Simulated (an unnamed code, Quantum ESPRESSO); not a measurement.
# honeycomb BAs, layer by layer, part 2 of 7

Aim: screening, gap and ionisation potential of honeycomb BAs against the number of layers.

Quantum ESPRESSO 7.5; plane-wave DFT, PBE, GBRV ultrasoft pseudopotentials; geometry by the unnamed code with PAW datasets.

So far: Starting point; Relaxation with the unnamed code, 1 layer.

## Step 3: Ground state, 1 layer: no field

The zero-field run is the reference. tefield and dipfield are on already, so that all runs share k-points and boundary.

Level of this step: plane-wave DFT, PBE, GBRV ultrasoft pseudopotentials (Quantum ESPRESSO 7.5).

Contents of n1.f0.in:

```
&control
  prefix = 'n1.f0'
  outdir = './out'
  pseudo_dir = './pseudo'
  calculation = 'scf'
  tprnfor = .true.
  tefield = .true.
  dipfield = .true.
/
&system
  ibrav = 0
  nat = 2
  ntyp = 2
  ecutwfc = 40
  ecutrho = 200
  occupations = 'smearing'
  smearing = 'fd'
  degauss = 0.004
  edir = 3
  emaxpos = 0.97
  eopreg = 0.04
  eamp = 0.0
  nbnd = 8
/
&electrons
  conv_thr = 1e-09
  mixing_beta = 0.4
  electron_maxstep = 120
  mixing_mode = 'plain'
/
ATOMIC_SPECIES
  As  74.9216  as_pbe_v1.uspp.F.UPF
  B   10.8100  b_pbe_v1.4.uspp.F.UPF
CELL_PARAMETERS angstrom
  3.38418207329929 -0.00000000000000 0.00000000000000
  -1.69209103664964 2.93078764650908 0.00000000000000
  0.00000000000000 0.00000000000000 17.00000000000000
ATOMIC_POSITIONS crystal
  As  0.666666666667 0.333333333333 0.500000040287
  B   0.333333333333 0.666666666667 0.499999959713
K_POINTS automatic
  12 12 1 0 0 0
```

Launch:

```bash
OMP_NUM_THREADS=1 mpirun -n 4 pw.x -nk 4 -in n1.f0.in > n1.f0.out
```

The program printed:

```text
Program PWSCF v.7.5 starts
[citation notice left out]

     Parallel version (MPI & OpenMP), running on       4 processor cores
     Number of MPI processes:                 4
     Threads/MPI process:                     1

     MPI processes distributed on     1 nodes
[...]
Current dimensions of program PWSCF are:
     Max number of different atomic species (ntypx) = 10
     Max number of k-points (npk) =  40000
     Max angular momentum in pseudopotentials (lmaxx) =  4
     Presently no symmetry can be used with electric field

     K-points division:     npool     =       4
     Subspace diagonalization in iterative solution of the eigenvalue problem:
     a serial algorithm will be used

     G-vector sticks info
     --------------------
     sticks:   dense  smooth     PW     G-vecs:    dense   smooth      PW
     Sum         559     451    151                54295    38847    7557

     Using Slab Decomposition

     bravais-lattice index     =            0
     lattice parameter (alat)  =       6.3952  a.u.
     unit-cell volume          =    1137.8463 (a.u.)^3
     number of atoms/cell      =            2
     number of atomic types    =            2
     number of electrons       =         8.00
     number of Kohn-Sham states=            8
     kinetic-energy cutoff     =      40.0000  Ry
     charge density cutoff     =     200.0000  Ry
     scf convergence threshold =      1.0E-09
     mixing beta               =       0.4000
     number of iterations used =            8  plain     mixing
     Exchange-correlation=  SLA  PW   PBX  PBC
                           (   1   4   3   4   0   0   0)

     celldm(1)=   6.395177  celldm(2)=   0.000000  celldm(3)=   0.000000
     celldm(4)=   0.000000  celldm(5)=   0.000000  celldm(6)=   0.000000

     crystal axes: (cart. coord. in units of alat)
               a(1) = (   1.000000  -0.000000   0.000000 )
               a(2) = (  -0.500000   0.866025   0.000000 )
               a(3) = (   0.000000   0.000000   5.023370 )

     reciprocal axes: (cart. coord. in units 2 pi/alat)
               b(1) = (  1.000000  0.577350 -0.000000 )
               b(2) = (  0.000000  1.154701 -0.000000 )
               b(3) = ( -0.000000 -0.000000  0.199070 )

     PseudoPot. # 1 for As read from file:
     ./pseudo/as_pbe_v1.uspp.F.UPF
     Pseudo is Ultrasoft + core correction, Zval =  5.0
     Generated by new atomic code, or converted to UPF format
     Using radial grid of  875 points,  6 beta functions with:
                l(1) =   0
                l(2) =   0
                l(3) =   1
                l(4) =   1
                l(5) =   2
                l(6) =   2
     Q(r) pseudized with  8 coefficients,  rinner =    1.300   1.300   1.300
                                                       1.300   1.300

     PseudoPot. # 2 for B  read from file:
     ./pseudo/b_pbe_v1.4.uspp.F.UPF
     Pseudo is Ultrasoft + core correction, Zval =  3.0
     Generated by new atomic code, or converted to UPF format
     Using radial grid of  781 points,  4 beta functions with:
                l(1) =   0
                l(2) =   0
                l(3) =   1
                l(4) =   1
     Q(r) pseudized with  8 coefficients,  rinner =    1.100   1.100   1.100

     atomic species   valence    mass     pseudopotential
     As                5.00    74.92160     As( 1.00)
     B                 3.00    10.81000     B ( 1.00)

     No symmetry found

   Cartesian axes

     site n.     atom                  positions (alat units)
         1        As     tau(   1) = (   0.5000000   0.2886751   2.5116854  )
         2        B      tau(   2) = (  -0.0000000   0.5773503   2.5116850  )

     number of k points=    74  Fermi-Dirac smearing, width (Ry)=  0.0040
                       cart. coord. in units 2pi/alat
        k(    1) = (   0.0000000   0.0000000   0.0000000), wk =   0.0138889
        k(    2) = (   0.0000000   0.0962250   0.0000000), wk =   0.0277778
        k(    3) = (   0.0000000   0.1924501   0.0000000), wk =   0.0277778
        k(    4) = (   0.0000000   0.2886751   0.0000000), wk =   0.0277778
        k(    5) = (   0.0000000   0.3849002   0.0000000), wk =   0.0277778
        k(    6) = (   0.0000000   0.4811252   0.0000000), wk =   0.0277778
        k(    7) = (   0.0000000  -0.5773503   0.0000000), wk =   0.0138889
        k(    8) = (   0.0833333   0.0481125   0.0000000), wk =   0.0277778
        k(    9) = (   0.0833333   0.1443376   0.0000000), wk =   0.0277778
        k(   10) = (   0.0833333   0.2405626   0.0000000), wk =   0.0277778
[...]
k(   74) = (  -0.5000000  -0.8660254   0.0000000), wk =   0.0138889

     Dense  grid:    54295 G-vectors     FFT dimensions: (  30,  30, 150)

     Smooth grid:    38847 G-vectors     FFT dimensions: (  25,  25, 135)

     Initial potential from superposition of free atoms

     starting charge       7.9995, renormalised to       8.0000

     negative rho (up, down):  7.955E-05 0.000E+00

     Adding external electric field

     Computed dipole along edir(3) :
        Dipole               -0.0000 Ry au,         -0.0000 Debye
        Dipole field         -0.0000 Ry au,

        Potential amp.        0.0000 Ry
        Total length         30.8403 bohr

     Starting wfcs are    8 randomized atomic wfcs

     Self-consistent Calculation

     iteration #  1     ecut=    40.00 Ry     beta= 0.40
     Davidson diagonalization with overlap
     ethr =  1.00E-02,  avg # of iterations =  5.6

     negative rho (up, down):  1.118E-04 0.000E+00

     Adding external electric field

     Computed dipole along edir(3) :
        Dipole               -0.0000 Ry au,         -0.0001 Debye
        Dipole field         -0.0000 Ry au,

        Potential amp.        0.0000 Ry
        Total length         30.8403 bohr

     total energy              =     -46.58427363 Ry
     estimated scf accuracy    <       0.16407622 Ry

     iteration #  2     ecut=    40.00 Ry     beta= 0.40
[...]
negative rho (up, down):  1.409E-04 0.000E+00

[...]
Dipole                0.0000 Ry au,          0.0001 Debye
[...]
total energy              =     -46.60955830 Ry
     estimated scf accuracy    <       0.01692333 Ry

     iteration #  3     ecut=    40.00 Ry     beta= 0.40
[...]
negative rho (up, down):  1.694E-04 0.000E+00

[...]
Dipole               -0.0001 Ry au,         -0.0002 Debye
[...]
total energy              =     -46.60956176 Ry
     estimated scf accuracy    <       0.00419086 Ry

     iteration #  4     ecut=    40.00 Ry     beta= 0.40
[...]
negative rho (up, down):  1.782E-04 0.000E+00

[...]
Dipole                0.0002 Ry au,          0.0004 Debye
[...]
total energy              =     -46.60997963 Ry
     estimated scf accuracy    <       0.00017509 Ry

     iteration #  5     ecut=    40.00 Ry     beta= 0.40
[...]
c_bands:  1 eigenvalues not converged
     c_bands:  1 eigenvalues not converged
     c_bands:  1 eigenvalues not converged
     c_bands:  1 eigenvalues not converged
     c_bands:  1 eigenvalues not converged
     c_bands:  1 eigenvalues not converged
[...]
negative rho (up, down):  1.841E-04 0.000E+00

[...]
Dipole               -0.0000 Ry au,         -0.0001 Debye
[...]
total energy              =     -46.61002406 Ry
     estimated scf accuracy    <       0.00005423 Ry

     iteration #  6     ecut=    40.00 Ry     beta= 0.40
[...]
negative rho (up, down):  1.871E-04 0.000E+00

[...]
Dipole                0.0000 Ry au,          0.0001 Debye
[...]
total energy              =     -46.61003492 Ry
     estimated scf accuracy    <       0.00000077 Ry

     iteration #  7     ecut=    40.00 Ry     beta= 0.40
[...]
negative rho (up, down):  1.890E-04 0.000E+00

[...]
Dipole                0.0000 Ry au,          0.0000 Debye
[...]
total energy              =     -46.61003843 Ry
     estimated scf accuracy    <       0.00000015 Ry

     iteration #  8     ecut=    40.00 Ry     beta= 0.40
[...]
negative rho (up, down):  1.904E-04 0.000E+00

[...]
Dipole                0.0000 Ry au,          0.0000 Debye
[...]
total energy              =     -46.61003842 Ry
     estimated scf accuracy    <       0.00000007 Ry

     iteration #  9     ecut=    40.00 Ry     beta= 0.40
[...]
negative rho (up, down):  1.912E-04 0.000E+00

[...]
Dipole               -0.0000 Ry au,         -0.0000 Debye
[...]
total energy              =     -46.61003842 Ry
     estimated scf accuracy    <       0.00000001 Ry

     iteration # 10     ecut=    40.00 Ry     beta= 0.40
[...]
negative rho (up, down):  1.923E-04 0.000E+00

[...]
Dipole                0.0000 Ry au,          0.0000 Debye
[...]
End of self-consistent calculation

          k = 0.0000 0.0000 0.0000 (  4889 PWs)   bands (ev):

   -16.5965  -6.6859  -4.3265  -4.3265   0.8466   1.0564   2.0405   2.0405

          k = 0.0000 0.0962 0.0000 (  4877 PWs)   bands (ev):

   -16.5004  -6.5773  -4.9580  -4.5350   0.9722   1.1915   2.0489   2.3126

          k = 0.0000 0.1925 0.0000 (  4875 PWs)   bands (ev):

   -16.2156  -6.3317  -6.2546  -5.0184   0.8796   1.3569   2.3877   2.7504

          k = 0.0000 0.2887 0.0000 (  4881 PWs)   bands (ev):

   -15.7550  -7.8729  -5.7288  -5.5495   0.4329   1.9373   1.9415   3.0299

          k = 0.0000 0.3849 0.0000 (  4879 PWs)   bands (ev):

   -15.1550  -9.3233  -5.9897  -5.0292   0.0482   0.5386   2.7492   3.8290

          k = 0.0000 0.4811 0.0000 (  4855 PWs)   bands (ev):

   -14.5261 -10.4860  -6.2726  -4.2519  -0.7098  -0.1990   3.7698   4.8415

[...]
the Fermi energy is    -2.3852 ev

!    total energy              =     -46.61003843 Ry
     estimated scf accuracy    <          1.5E-10 Ry
     smearing contrib. (-TS)   =      -0.00000175 Ry
     internal energy E=F+TS    =     -46.61003668 Ry

     The total energy is F=E-TS. E is the sum of the following terms:
     one-electron contribution =     -89.09096201 Ry
     hartree contribution      =      45.80614345 Ry
     xc contribution           =     -34.47830421 Ry
     ewald contribution        =      31.15308609 Ry
     electric field correction =       0.00000000 Ry

     convergence has been achieved in  10 iterations

     negative rho (up, down):  1.923E-04 0.000E+00

     Forces acting on atoms (cartesian axes, Ry/au):

     atom    1 type  1   force =    -0.00000011   -0.00000006   -0.00000006
     atom    2 type  2   force =     0.00000011    0.00000006    0.00000006

     Total force =     0.000000     Total SCF correction =     0.000005
     SCF correction compared to forces is large: reduce conv_thr to get better values

[...]
=------------------------------------------------------------------------------=
   JOB DONE.
=------------------------------------------------------------------------------=
[key lines of the parts left out:]
Dipole field          0.0000 Ry au,
```

Numbers from this step:

| Quantity | Value |
| --- | --- |
| free energy | -634.1619 eV |
| Fermi energy | -2.385 eV |
| dipole along the normal | 0 e·Å |
| valence top, on the run's zero | -2.761 eV |
| conduction bottom, on the run's zero | -2.009 eV |
| gap by band count | 0.7526 eV |

The run needed 10 iterations to bring the estimated error under 1e-09 Ry.

## Step 4: Electrostatic potential, 1 layer

The vacuum level is read from the electrostatic potential (plot_num = 11), averaged over planes.

Contents of n1.f0.pot.in:

```
&inputpp
  prefix = 'n1.f0'
  outdir = './out'
  filplot = 'n1.f0.pot.dat'
  plot_num = 11
/
```

Launch:

```bash
OMP_NUM_THREADS=1 mpirun -n 4 pp.x -in n1.f0.pot.in > n1.f0.pot.out
```

The program printed:

```text
[banner, memory and clock lines left out]
Program POST-PROC v.7.5 starts

          URL

     ./out/n1.f0.save/

     IMPORTANT: XC functional enforced from input :
     Exchange-correlation= PBE
                           (   1   4   3   4   0   0   0)
     Any further DFT definition will be discarded
     Please, verify this is what you really want

     negative rho (up, down):  1.923E-04 0.000E+00

     Adding external electric field

     Computed dipole along edir(3) :
        Dipole                0.0000 Ry au,          0.0000 Debye
        Dipole field          0.0000 Ry au,

        Potential amp.       -0.0000 Ry
        Total length         30.8403 bohr

     Calling punch_plot, plot_num =  11

     Adding external electric field

     Computed dipole along edir(3) :
        Dipole                0.0000 Ry au,          0.0000 Debye
        Dipole field          0.0000 Ry au,

        Potential amp.       -0.0000 Ry
        Total length         30.8403 bohr

     Writing data to file  n1.f0.pot.dat
     Message from routine chdens:
     namelist plot not found or invalid, exiting
```

Numbers from this step:

| Quantity | Value |
| --- | --- |
| slope of the potential above | 6.25e-5 eV/Å |
| upper vacuum line continued to the top atoms, over the valence top | 4.900 eV |
| slope of the potential below | -6.65e-5 eV/Å |
| lower vacuum line continued to the bottom atoms, over the valence top | 4.900 eV |
| vacuum level at the upper face over the valence top of the mesh | 4.900 eV |
| vacuum level at the lower face over the valence top of the mesh | 4.900 eV |

Electrostatic potential energy of an electron, with the sawtooth; zero at the highest filled level of the SCF mesh. The potential energy, planar mean by z:

```csv
z (Å),"potential energy, planar mean (eV)"
0,4.90
1,4.90
2,4.90
3,4.90
4,4.90
5,4.90
6,4.85
7,3.98
8,0.396
9,0.396
10,3.98
11,4.85
12,4.90
13,4.90
14,4.90
15,4.90
16,4.90
```

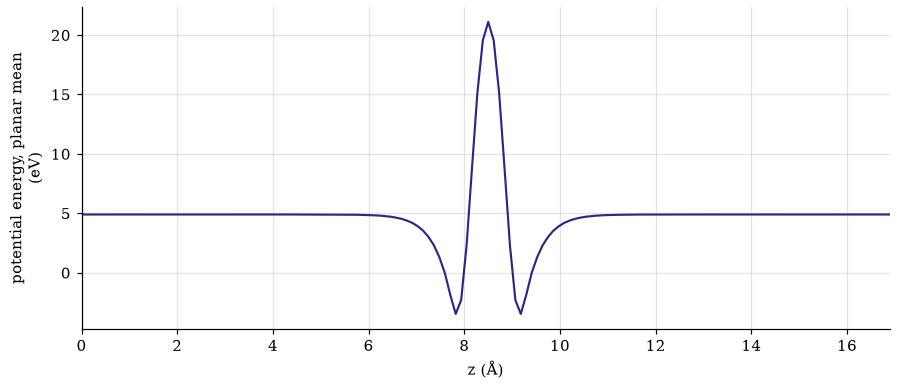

Potential energy, planar mean against z.

## Step 5: Self-consistent run, 1 layer: field 0.1 V/Å

eamp is the field in Hartree atomic units (1 a.u. = 51.42 V/Å). With dipfield on, it is the field in the vacuum beside an isolated sheet. The run starts from the density of the one before.

n1.f1.in, as its differences from the input of step 3:

```diff
@@ -1,3 +1,3 @@
 &control
-  prefix = 'n1.f0'
+  prefix = 'n1.f1'
   outdir = './out'
@@ -21,3 +21,3 @@
   eopreg = 0.04
-  eamp = 0.0
+  eamp = 0.00194469
   nbnd = 8
@@ -29,2 +29,3 @@
   mixing_mode = 'plain'
+  startingpot = 'file'
 /
```

Launch:

```bash
cp -r out/n1.f0.save out/n1.f1.save
OMP_NUM_THREADS=1 mpirun -n 4 pw.x -nk 4 -in n1.f1.in > n1.f1.out
```

The program printed:

```text
[banner, memory and clock lines left out]
Program PWSCF v.7.5 starts
[...]
number of electrons       =         8.00
     number of Kohn-Sham states=            8
     kinetic-energy cutoff     =      40.0000  Ry
     charge density cutoff     =     200.0000  Ry
[...]
number of k points=    74  Fermi-Dirac smearing, width (Ry)=  0.0040
[...]
Dense  grid:    54295 G-vectors     FFT dimensions: (  30,  30, 150)
[...]
The initial density is read from file :
[...]
negative rho (up, down):  1.923E-04 0.000E+00
[...]
Starting wfcs are    8 randomized atomic wfcs
[...]
negative rho (up, down):  1.921E-04 0.000E+00
[...]
estimated scf accuracy    <       0.00056058 Ry
[...]
negative rho (up, down):  1.921E-04 0.000E+00
[...]
estimated scf accuracy    <       0.00014620 Ry
[...]
negative rho (up, down):  1.921E-04 0.000E+00
[...]
estimated scf accuracy    <       0.00000087 Ry
[...]
negative rho (up, down):  1.921E-04 0.000E+00
[...]
estimated scf accuracy    <       0.00000059 Ry
[...]
negative rho (up, down):  1.922E-04 0.000E+00
[...]
estimated scf accuracy    <       0.00000002 Ry
[...]
negative rho (up, down):  1.922E-04 0.000E+00
[...]
estimated scf accuracy    <       0.00000002 Ry
[...]
negative rho (up, down):  1.922E-04 0.000E+00
[...]
Computed dipole along edir(3) :
        Dipole                0.0289 Ry au,          0.0734 Debye
        Dipole field          0.0003 Ry au,
        E field amplitude [Ha a.u.]:  1.9447E-03
        Potential amp.        0.1003 Ry
        Total length         30.8403 bohr
[...]
the Fermi energy is    -2.3715 ev
!    total energy              =     -46.61009462 Ry
     estimated scf accuracy    <          6.8E-11 Ry
     smearing contrib. (-TS)   =      -0.00000175 Ry
     internal energy E=F+TS    =     -46.61009287 Ry
[...]
one-electron contribution =     -89.09068450 Ry
     hartree contribution      =      45.80588807 Ry
     xc contribution           =     -34.47827937 Ry
     ewald contribution        =      31.15308609 Ry
     electric field correction =      -0.00010315 Ry
     convergence has been achieved in   7 iterations
     negative rho (up, down):  1.922E-04 0.000E+00
[...]
Total force =     0.000250     Total SCF correction =     0.000000
[...]
```

Read from the output:

```
free energy                          : -634.1626 eV
Fermi energy                         : -2.372 eV
dipole along the normal              : 0.01528 e·Å
valence top, on the run's zero       : -2.748 eV
conduction bottom, on the run's zero : -1.995 eV
```

## Step 6: Electrostatic potential, 1 layer

Contents of n1.f1.pot.in:

```
&inputpp
  prefix = 'n1.f1'
  outdir = './out'
  filplot = 'n1.f1.pot.dat'
  plot_num = 11
/
```

Launch:

```bash
OMP_NUM_THREADS=1 mpirun -n 4 pp.x -in n1.f1.pot.in > n1.f1.pot.out
```

Numbers from this step:

- slope of the potential above: 0.1001 eV/Å
- upper vacuum line continued to the top atoms, over the valence top: 4.761 eV
- slope of the potential below: 0.09993 eV/Å
- lower vacuum line continued to the bottom atoms, over the valence top: 5.040 eV

The slope in the vacuum is 0.100 eV/Å for an applied 0.10 V/Å, as it should be.

(Part 2 of 7 ends here.)

[Logs are printed without paths, hosts, clocks, repeated set-up lines and the standing remarks that a program may print on its own settings, such as how far it seeks lower states.]

[Hosts, paths, dates, database ids (printed as entryN), source tags and the programs' standing remarks are cut or masked in the printed files.]

[Maps of the electrostatic potential energy from the unnamed code leave out the sawtooth potential of an applied field or a dipole correction, so their vacuum need not be flat; planar profiles and work functions include it.]
